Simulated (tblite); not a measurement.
# Geometry relaxation of C₃H₆ClF₃Ge (part 1 of 2)

- system: C₃H₆ClF₃Ge
- method: GFN2-xTB geometry optimisation, gas phase (tblite 0.8.0)

It belongs to a series of runs on one base structure; here: H on C replaced by C2H5.

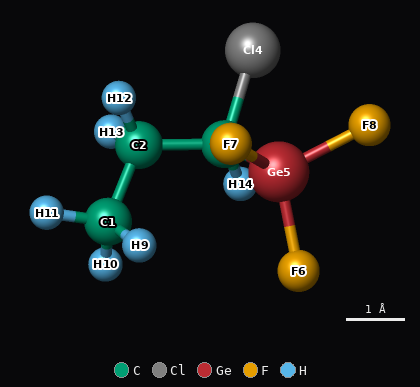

The input geometry (ball-and-stick view, seen at a tilt; atoms are numbered from 1 in the order of the input). Sticks mark near contacts. Bond lengths as drawn: C–C 1.51 to 1.52 Å, C–Cl 1.79 Å, C–Ge 1.94 Å, C–H 1.09 to 1.13 Å and F–Ge 1.73 to 1.78 Å.

## The input
```
{"job": {"kind": "relax", "xc": "GFN2-xTB", "basis": "xTB"}, "charge": 0, "multiplicity": 1}
C     -1.484000    -0.764500    -0.153600
C     -0.931400     0.562900     0.328900
C      0.406100     0.908500    -0.274600
Cl     0.928200     2.491800     0.389500
Ge     1.753100    -0.449500     0.041900
F      1.785700    -1.549900    -1.334600
F      1.542400    -1.270900     1.554600
F      3.331200     0.373700     0.046900
H     -0.756900    -1.575400    -0.123500
H     -1.928800    -0.677800    -1.180800
H     -2.347000    -1.038000     0.517500
H     -0.891800     0.573300     1.458800
H     -1.672700     1.344800     0.076100
H      0.265100     1.070400    -1.369000
```

The first line tells a small driver script what to run in tblite; the rest is the geometry in Å.

Launch command:
```bash
OMP_NUM_THREADS=1 python <driver script> task.json out
```

## Output
```
step      E/eV     max force
  0    -823.73911    1.838
  1    -823.87273    0.993
  2    -823.91930    0.456
  3    -823.94326    0.393
  4    -823.96531    0.373
  5    -823.98838    0.437
  6    -824.00852    0.351
  7    -824.02326    0.355
  8    -824.03584    0.309
  9    -824.04576    0.233
 10    -824.05327    0.188
 11    -824.05761    0.160
 12    -824.05998    0.124
 13    -824.06188    0.096
 14    -824.06363    0.141
 15    -824.06527    0.160
 16    -824.06667    0.126
 17    -824.06768    0.085
 18    -824.06840    0.069
 19    -824.06897    0.096
 20    -824.06958    0.107
 21    -824.07030    0.090
 22    -824.07113    0.078
 23    -824.07202    0.084
 24    -824.07301    0.103
 25    -824.07399    0.105
 26    -824.07480    0.076
 27    -824.07545    0.071
 28    -824.07608    0.059
 29    -824.07678    0.080
 30    -824.07744    0.076
 31    -824.07792    0.050
 32    -824.07826    0.048
 33    -824.07855    0.041
 34    -824.07882    0.044
 35    -824.07901    0.036
 36    -824.07915    0.027
 37    -824.07928    0.033
 38    -824.07943    0.034
 39    -824.07957    0.029
 40    -824.07968    0.022
 41    -824.07975    0.020
 42    -824.07982    0.030
 43    -824.07988    0.033
 44    -824.07993    0.027
 45    -824.07998    0.016
 46    -824.08002    0.018
 47    -824.08005    0.017
 48    -824.08007    0.014
 49    -824.08010    0.011
 50    -824.08011    0.008
```

## Trajectory as extended XYZ (Å, eV, eV/Å), 34 of the 51 frames kept, from step=0 to step=50
```
14
Properties=species:S:1:pos:R:3:forces:R:3 step=0 energy=-823.73911
C    -1.4840   -0.7645   -0.1536   -1.6310  -0.2640  -0.1290
C    -0.9314    0.5629    0.3289   -0.8900   0.3510   1.0920
C     0.4061    0.9085   -0.2746   -1.1570   1.2710  -0.6520
Cl    0.9282    2.4918    0.3895    0.1230  -0.3020  -0.1350
Ge    1.7531   -0.4495    0.0419    0.9860   0.1710  -0.2310
F     1.7857   -1.5499   -1.3346    0.1740  -0.0770   0.2850
F     1.5424   -1.2709    1.5546    0.2070  -0.1850  -0.0240
F     3.3312    0.3737    0.0469   -0.3230  -0.5460   0.0760
H    -0.7569   -1.5754   -0.1235   -0.0040   0.0800  -0.0310
H    -1.9288   -0.6778   -1.1808    0.6730  -0.1230   0.8060
H    -2.3470   -1.0380    0.5175    0.8560   0.1020  -0.6340
H    -0.8918    0.5733    1.4588    0.2830  -0.1510  -1.0080
H    -1.6727    1.3448    0.0761    0.3920  -0.1270   0.0070
H     0.2651    1.0704   -1.3690    0.3120  -0.2010   0.5790
14
Properties=species:S:1:pos:R:3:forces:R:3 step=2 energy=-823.91930
C    -1.5157   -0.7694   -0.1527    0.2700   0.1270   0.0990
C    -0.9579    0.5674    0.3475   -0.2270  -0.0740  -0.2680
C     0.3694    0.9421   -0.2831   -0.3870   0.1020   0.2190
Cl    0.9326    2.4836    0.3848    0.0760   0.0020  -0.0560
Ge    1.7783   -0.4393    0.0336   -0.0760   0.3200  -0.1120
F     1.7930   -1.5538   -1.3251    0.2210  -0.1400   0.1720
F     1.5508   -1.2775    1.5531    0.2500  -0.1230  -0.1010
F     3.3234    0.3550    0.0498    0.1130  -0.3240   0.0700
H    -0.7620   -1.5679   -0.1247   -0.1450   0.2150   0.0100
H    -1.9101   -0.6809   -1.1616    0.1540  -0.0150  -0.0450
H    -2.3290   -1.0387    0.5028   -0.2240  -0.2320   0.0920
H    -0.8816    0.5679    1.4348    0.1820  -0.1240   0.0160
H    -1.6649    1.3453    0.0768   -0.2090   0.2480   0.0300
H     0.2730    1.0658   -1.3583    0.0020   0.0160  -0.1240
14
Properties=species:S:1:pos:R:3:forces:R:3 step=3 energy=-823.94326
C    -1.5167   -0.7677   -0.1502    0.1460   0.1050   0.0730
C    -0.9692    0.5666    0.3455   -0.0630   0.0830  -0.1610
C     0.3522    0.9521   -0.2799   -0.0620  -0.0990   0.0440
Cl    0.9353    2.4817    0.3825    0.0340   0.0890  -0.0140
Ge    1.7826   -0.4298    0.0292   -0.3150   0.2020  -0.0280
F     1.7996   -1.5578   -1.3191    0.2200  -0.1240   0.1540
F     1.5583   -1.2818    1.5506    0.2550  -0.0790  -0.1490
F     3.3240    0.3435    0.0520    0.2400  -0.2340   0.0630
H    -0.7666   -1.5613   -0.1247    0.0140   0.0930   0.0480
H    -1.9024   -0.6819   -1.1582    0.0590  -0.0020  -0.1750
H    -2.3299   -1.0440    0.5015   -0.2530  -0.2180   0.1050
H    -0.8752    0.5639    1.4297    0.1010  -0.1030   0.0920
H    -1.6677    1.3510    0.0777   -0.3100   0.2360   0.0510
H     0.2749    1.0651   -1.3587   -0.0650   0.0510  -0.1020
14
Properties=species:S:1:pos:R:3:forces:R:3 step=5 energy=-823.98838
C    -1.5218   -0.7610   -0.1426   -0.2300  -0.0260  -0.0810
C    -0.9951    0.5760    0.3405    0.0880   0.2540   0.1570
C     0.3187    0.9676   -0.2787    0.3300  -0.1250  -0.2580
Cl    0.9417    2.4839    0.3772   -0.0670   0.1370   0.0070
Ge    1.7727   -0.4034    0.0203   -0.2220  -0.1790   0.1020
F     1.8261   -1.5724   -1.2968    0.1580  -0.0210   0.1590
F     1.5891   -1.2941    1.5348    0.2000   0.0260  -0.2190
F     3.3402    0.3065    0.0602    0.1850  -0.1350   0.0400
H    -0.7705   -1.5449   -0.1207    0.2140  -0.0260   0.1310
H    -1.8835   -0.6844   -1.1607   -0.0680  -0.0030  -0.1580
H    -2.3420   -1.0656    0.5010   -0.0680  -0.0480  -0.0630
H    -0.8582    0.5505    1.4223   -0.1000   0.0200   0.0730
H    -1.6915    1.3737    0.0840   -0.2440   0.0210   0.1590
H     0.2736    1.0671   -1.3629   -0.1770   0.1050  -0.0500
14
Properties=species:S:1:pos:R:3:forces:R:3 step=6 energy=-824.00852
C    -1.5285   -0.7577   -0.1404   -0.2040  -0.0390  -0.1200
C    -1.0068    0.5864    0.3403    0.0950   0.1300   0.1670
C     0.3087    0.9726   -0.2832    0.2720  -0.0230  -0.2210
Cl    0.9435    2.4885    0.3745   -0.1020   0.0970  -0.0200
Ge    1.7620   -0.3935    0.0180    0.0440  -0.2990   0.1010
F     1.8442   -1.5807   -1.2809    0.1060   0.0260   0.1570
F     1.6105   -1.3001    1.5210    0.1430   0.0480  -0.1930
F     3.3532    0.2832    0.0656    0.0250  -0.1260   0.0280
H    -0.7679   -1.5362   -0.1154    0.1680   0.0260   0.1480
H    -1.8753   -0.6858   -1.1662   -0.1030  -0.0090  -0.0750
H    -2.3508   -1.0785    0.4995    0.0310   0.0530  -0.1530
H    -0.8516    0.5439    1.4207   -0.1730   0.0980   0.0400
H    -1.7103    1.3865    0.0913   -0.1080  -0.1030   0.2070
H     0.2684    1.0709   -1.3670   -0.1950   0.1180  -0.0650
14
Properties=species:S:1:pos:R:3:forces:R:3 step=8 energy=-824.03584
C    -1.5394   -0.7538   -0.1432    0.1000   0.0400  -0.0600
C    -1.0153    0.6011    0.3436    0.0280  -0.1520  -0.0230
C     0.3081    0.9770   -0.2956   -0.0750   0.0880   0.0250
Cl    0.9398    2.4989    0.3692   -0.0980  -0.0040  -0.0820
Ge    1.7538   -0.3961    0.0192    0.2860  -0.1060  -0.0490
F     1.8718   -1.5899   -1.2535    0.0500  -0.0180   0.0740
F     1.6439   -1.3055    1.4952    0.0580  -0.0390   0.0020
F     3.3686    0.2478    0.0737   -0.1460  -0.1120   0.0180
H    -0.7586   -1.5218   -0.1009   -0.0260   0.1350   0.0870
H    -1.8718   -0.6878   -1.1772   -0.0720  -0.0100   0.0470
H    -2.3617   -1.0909    0.4901    0.0660   0.1360  -0.1780
H    -0.8534    0.5422    1.4227   -0.1510   0.1340   0.0060
H    -1.7376    1.3960    0.1121    0.1130  -0.1790   0.1790
H     0.2511    1.0824   -1.3776   -0.1320   0.0850  -0.0450
14
Properties=species:S:1:pos:R:3:forces:R:3 step=9 energy=-824.04576
C    -1.5413   -0.7516   -0.1464    0.1850   0.0650  -0.0170
C    -1.0162    0.6031    0.3449    0.0130  -0.1800  -0.0710
C     0.3088    0.9794   -0.3005   -0.1700   0.0650   0.0920
Cl    0.9354    2.5031    0.3655   -0.0830  -0.0250  -0.0910
Ge    1.7574   -0.4016    0.0192    0.1920   0.0700  -0.1110
F     1.8828   -1.5932   -1.2419    0.0450  -0.0830   0.0010
F     1.6572   -1.3079    1.4855    0.0340  -0.0940   0.0990
F     3.3707    0.2331    0.0769   -0.1060  -0.0770   0.0160
H    -0.7548   -1.5138   -0.0930   -0.0630   0.1160   0.0370
H    -1.8735   -0.6887   -1.1807   -0.0280  -0.0020   0.0510
H    -2.3639   -1.0913    0.4821    0.0280   0.1310  -0.1280
H    -0.8590    0.5456    1.4244   -0.0940   0.0950   0.0080
H    -1.7449    1.3941    0.1247    0.1350  -0.1330   0.1100
H     0.2407    1.0892   -1.3828   -0.0900   0.0530   0.0040
14
Properties=species:S:1:pos:R:3:forces:R:3 step=11 energy=-824.05761
C    -1.5382   -0.7464   -0.1510    0.0750   0.0170   0.0050
C    -1.0172    0.6000    0.3457    0.0230  -0.0260   0.0110
C     0.3013    0.9855   -0.3040   -0.0860  -0.0080   0.0520
Cl    0.9261    2.5074    0.3564   -0.0610   0.0100  -0.0590
Ge    1.7672   -0.4029    0.0139   -0.0900   0.1040  -0.0570
F     1.8994   -1.6030   -1.2282    0.0430  -0.1320  -0.0790
F     1.6760   -1.3160    1.4785    0.0120  -0.0710   0.0900
F     3.3710    0.2112    0.0819    0.0750   0.0230   0.0110
H    -0.7515   -1.5002   -0.0820    0.0140  -0.0260  -0.0210
H    -1.8752   -0.6896   -1.1829    0.0480   0.0240  -0.0130
H    -2.3656   -1.0859    0.4664   -0.0350   0.0910  -0.0190
H    -0.8691    0.5529    1.4261    0.0010  -0.0060   0.0380
H    -1.7486    1.3870    0.1441    0.0420  -0.0020  -0.0220
H     0.2238    1.0995   -1.3871   -0.0590   0.0010   0.0620
14
Properties=species:S:1:pos:R:3:forces:R:3 step=12 energy=-824.05998
C    -1.5361   -0.7449   -0.1518    0.0010  -0.0130   0.0000
C    -1.0175    0.5986    0.3463    0.0110   0.0320   0.0570
C     0.2966    0.9874   -0.3034   -0.0140  -0.0040   0.0130
Cl    0.9228    2.5084    0.3530   -0.0550   0.0340  -0.0390
Ge    1.7677   -0.4003    0.0111   -0.1000   0.0080  -0.0110
F     1.9041   -1.6083   -1.2269    0.0340  -0.1010  -0.0640
F     1.6805   -1.3196    1.4792    0.0050  -0.0280   0.0350
F     3.3726    0.2066    0.0834    0.0920   0.0430   0.0070
H    -0.7508   -1.4976   -0.0802    0.0400  -0.0640  -0.0230
H    -1.8740   -0.6893   -1.1832    0.0650   0.0320  -0.0310
H    -2.3665   -1.0827    0.4623   -0.0350   0.0750  -0.0010
H    -0.8709    0.5542    1.4269    0.0150  -0.0290   0.0470
H    -1.7482    1.3855    0.1478    0.0030   0.0260  -0.0430
H     0.2190    1.1016   -1.3864   -0.0630  -0.0100   0.0530
14
Properties=species:S:1:pos:R:3:forces:R:3 step=14 energy=-824.06363
C    -1.5327   -0.7435   -0.1529   -0.0480  -0.0230   0.0030
C    -1.0176    0.5980    0.3502   -0.0210   0.0440   0.0650
C     0.2897    0.9903   -0.3017    0.0470   0.0280  -0.0090
Cl    0.9146    2.5122    0.3458   -0.0310   0.0610  -0.0100
Ge    1.7647   -0.3983    0.0068    0.0340  -0.1340   0.0290
F     1.9128   -1.6212   -1.2282    0.0100  -0.0160  -0.0040
F     1.6871   -1.3258    1.4814   -0.0100   0.0350  -0.0460
F     3.3792    0.2024    0.0857    0.0100   0.0340  -0.0050
H    -0.7478   -1.4974   -0.0788    0.0060  -0.0550  -0.0120
H    -1.8683   -0.6869   -1.1856    0.0860   0.0360  -0.0240
H    -2.3698   -1.0736    0.4562   -0.0180   0.0270   0.0030
H    -0.8729    0.5545    1.4313    0.0220  -0.0420   0.0410
H    -1.7475    1.3847    0.1508   -0.0290   0.0350  -0.0370
H     0.2079    1.1040   -1.3831   -0.0580  -0.0300   0.0060
14
Properties=species:S:1:pos:R:3:forces:R:3 step=15 energy=-824.06527
C    -1.5314   -0.7434   -0.1534   -0.0280  -0.0020   0.0100
C    -1.0176    0.5985    0.3536   -0.0220   0.0190   0.0330
C     0.2878    0.9919   -0.3007    0.0350   0.0290   0.0040
Cl    0.9096    2.5158    0.3418   -0.0140   0.0570  -0.0040
Ge    1.7638   -0.4008    0.0054    0.0950  -0.1280   0.0180
F     1.9171   -1.6282   -1.2295    0.0000   0.0130   0.0210
F     1.6897   -1.3280    1.4818   -0.0150   0.0400  -0.0540
F     3.3828    0.2019    0.0866   -0.0440   0.0170  -0.0100
H    -0.7462   -1.4989   -0.0786   -0.0380  -0.0240  -0.0020
H    -1.8634   -0.6846   -1.1876    0.0900   0.0350  -0.0090
H    -2.3722   -1.0680    0.4534   -0.0100  -0.0040  -0.0030
H    -0.8736    0.5537    1.4350    0.0170  -0.0360   0.0220
H    -1.7477    1.3851    0.1511   -0.0240   0.0220  -0.0160
H     0.2006    1.1044   -1.3812   -0.0420  -0.0380  -0.0120
14
Properties=species:S:1:pos:R:3:forces:R:3 step=17 energy=-824.06768
C    -1.5302   -0.7424   -0.1535    0.0160   0.0360   0.0150
C    -1.0184    0.5999    0.3596    0.0130  -0.0170  -0.0190
C     0.2862    0.9954   -0.2986    0.0010  -0.0090   0.0200
Cl    0.9012    2.5241    0.3354    0.0060   0.0200  -0.0090
Ge    1.7669   -0.4094    0.0036    0.0620   0.0070  -0.0240
F     1.9241   -1.6386   -1.2300   -0.0020   0.0150   0.0270
F     1.6933   -1.3298    1.4798   -0.0170   0.0080  -0.0170
F     3.3859    0.2013    0.0875   -0.0660   0.0010  -0.0140
H    -0.7465   -1.5018   -0.0778   -0.0790   0.0180   0.0240
H    -1.8511   -0.6792   -1.1911    0.0660   0.0300   0.0070
H    -2.3766   -1.0602    0.4487   -0.0070  -0.0380  -0.0230
H    -0.8738    0.5507    1.4415    0.0020  -0.0120  -0.0130
H    -1.7492    1.3865    0.1517    0.0060  -0.0160   0.0310
H     0.1874    1.1031   -1.3789   -0.0010  -0.0420  -0.0050
14
Properties=species:S:1:pos:R:3:forces:R:3 step=18 energy=-824.06840
C    -1.5300   -0.7413   -0.1530    0.0150   0.0320   0.0080
C    -1.0187    0.6004    0.3612    0.0270  -0.0160  -0.0160
C     0.2857    0.9965   -0.2978    0.0030  -0.0260   0.0120
Cl    0.8990    2.5272    0.3333    0.0060  -0.0010  -0.0150
Ge    1.7694   -0.4120    0.0025   -0.0010   0.0590  -0.0290
F     1.9264   -1.6412   -1.2290    0.0010   0.0040   0.0160
F     1.6943   -1.3301    1.4782   -0.0150  -0.0060  -0.0010
F     3.3852    0.2007    0.0875   -0.0360   0.0070  -0.0140
H    -0.7485   -1.5022   -0.0770   -0.0590   0.0130   0.0340
H    -1.8454   -0.6768   -1.1920    0.0460   0.0290   0.0000
H    -2.3781   -1.0593    0.4467   -0.0110  -0.0320  -0.0300
H    -0.8735    0.5492    1.4429   -0.0020  -0.0030  -0.0130
H    -1.7500    1.3868    0.1526    0.0150  -0.0240   0.0410
H     0.1835    1.1015   -1.3784    0.0120  -0.0370   0.0060
14
Properties=species:S:1:pos:R:3:forces:R:3 step=20 energy=-824.06958
C    -1.5298   -0.7382   -0.1521   -0.0110  -0.0090  -0.0120
C    -1.0179    0.6005    0.3635    0.0190  -0.0030   0.0200
C     0.2853    0.9969   -0.2962    0.0140  -0.0270  -0.0130
Cl    0.8961    2.5316    0.3292    0.0060  -0.0270  -0.0240
Ge    1.7725   -0.4125   -0.0005   -0.0860   0.0630  -0.0010
F     1.9300   -1.6450   -1.2266    0.0030  -0.0010   0.0030
F     1.6948   -1.3306    1.4756   -0.0130  -0.0030  -0.0040
F     3.3826    0.2006    0.0866    0.0250   0.0270  -0.0140
H    -0.7545   -1.5024   -0.0734    0.0110  -0.0180   0.0450
H    -1.8340   -0.6714   -1.1934    0.0070   0.0250  -0.0210
H    -2.3810   -1.0596    0.4417   -0.0220   0.0010  -0.0400
H    -0.8730    0.5466    1.4443    0.0050   0.0050   0.0120
H    -1.7502    1.3861    0.1565    0.0180  -0.0110   0.0400
H     0.1785    1.0968   -1.3771    0.0240  -0.0210   0.0090
14
Properties=species:S:1:pos:R:3:forces:R:3 step=21 energy=-824.07030
C    -1.5296   -0.7364   -0.1518   -0.0210  -0.0350  -0.0210
C    -1.0165    0.6001    0.3653   -0.0010  -0.0020   0.0380
C     0.2857    0.9962   -0.2953    0.0070  -0.0140  -0.0220
Cl    0.8944    2.5337    0.3258    0.0100  -0.0340  -0.0250
Ge    1.7723   -0.4112   -0.0025   -0.0830   0.0280   0.0220
F     1.9319   -1.6472   -1.2253    0.0000   0.0090   0.0040
F     1.6941   -1.3309    1.4741   -0.0130   0.0090  -0.0160
F     3.3811    0.2019    0.0854    0.0380   0.0330  -0.0140
H    -0.7584   -1.5033   -0.0699    0.0450  -0.0320   0.0440
H    -1.8264   -0.6671   -1.1949   -0.0090   0.0170  -0.0270
H    -2.3835   -1.0595    0.4374   -0.0300   0.0230  -0.0450
H    -0.8726    0.5452    1.4457    0.0160   0.0040   0.0310
H    -1.7493    1.3851    0.1600    0.0140   0.0060   0.0340
H     0.1761    1.0930   -1.3760    0.0260  -0.0120  -0.0010
14
Properties=species:S:1:pos:R:3:forces:R:3 step=23 energy=-824.07202
C    -1.5289   -0.7343   -0.1525   -0.0040  -0.0490  -0.0160
C    -1.0126    0.5981    0.3718   -0.0420  -0.0140   0.0370
C     0.2870    0.9932   -0.2937   -0.0420   0.0140  -0.0160
Cl    0.8908    2.5367    0.3161    0.0260  -0.0300  -0.0210
Ge    1.7686   -0.4078   -0.0058    0.0200  -0.0500   0.0440
F     1.9356   -1.6515   -1.2226   -0.0120   0.0400   0.0180
F     1.6905   -1.3305    1.4700   -0.0130   0.0230  -0.0240
F     3.3788    0.2085    0.0812    0.0080   0.0230  -0.0150
H    -0.7655   -1.5077   -0.0589    0.0580  -0.0240   0.0180
H    -1.8086   -0.6554   -1.2000   -0.0170  -0.0170  -0.0110
H    -2.3916   -1.0570    0.4239   -0.0430   0.0520  -0.0500
H    -0.8708    0.5421    1.4517    0.0410  -0.0120   0.0450
H    -1.7457    1.3827    0.1703    0.0010   0.0360   0.0190
H     0.1716    1.0827   -1.3736    0.0190   0.0060  -0.0290
14
Properties=species:S:1:pos:R:3:forces:R:3 step=24 energy=-824.07301
C    -1.5284   -0.7344   -0.1533    0.0140  -0.0280  -0.0010
C    -1.0113    0.5964    0.3764   -0.0450  -0.0170   0.0160
C     0.2868    0.9915   -0.2931   -0.0580   0.0140  -0.0040
Cl    0.8895    2.5374    0.3098    0.0330  -0.0190  -0.0150
Ge    1.7665   -0.4067   -0.0066    0.0770  -0.0590   0.0340
F     1.9374   -1.6529   -1.2206   -0.0170   0.0470   0.0200
F     1.6880   -1.3297    1.4671   -0.0120   0.0170  -0.0070
F     3.3778    0.2130    0.0783   -0.0170   0.0120  -0.0130
H    -0.7679   -1.5110   -0.0520    0.0330  -0.0040  -0.0020
H    -1.7990   -0.6491   -1.2033   -0.0060  -0.0410   0.0080
H    -2.3976   -1.0541    0.4147   -0.0440   0.0510  -0.0480
H    -0.8687    0.5401    1.4565    0.0470  -0.0240   0.0300
H    -1.7434    1.3821    0.1770   -0.0090   0.0380   0.0170
H     0.1697    1.0769   -1.3730    0.0060   0.0130  -0.0350
14
Properties=species:S:1:pos:R:3:forces:R:3 step=26 energy=-824.07480
C    -1.5274   -0.7357   -0.1546    0.0170   0.0290   0.0230
C    -1.0117    0.5931    0.3849   -0.0020   0.0040  -0.0230
C     0.2829    0.9890   -0.2929   -0.0150  -0.0160   0.0040
Cl    0.8897    2.5371    0.2984    0.0270  -0.0020  -0.0030
Ge    1.7661   -0.4062   -0.0062    0.0690  -0.0020  -0.0020
F     1.9399   -1.6525   -1.2157   -0.0130   0.0250  -0.0030
F     1.6837   -1.3280    1.4621   -0.0040  -0.0130   0.0490
F     3.3758    0.2206    0.0728   -0.0220   0.0040  -0.0050
H    -0.7703   -1.5159   -0.0400   -0.0280   0.0310  -0.0250
H    -1.7831   -0.6416   -1.2083    0.0220  -0.0690   0.0240
H    -2.4105   -1.0470    0.3960   -0.0300   0.0240  -0.0270
H    -0.8622    0.5351    1.4654    0.0300  -0.0390  -0.0230
H    -1.7408    1.3835    0.1900   -0.0240   0.0080   0.0250
H     0.1672    1.0681   -1.3739   -0.0280   0.0160  -0.0130
```

Cost: the GFN2-xTB geometry optimisation behind this (14 atoms in its input) took 0.62 s of wall time on one thread of Arm Neoverse N1, with a peak memory of 0.18 GiB. The host was shared with other jobs.
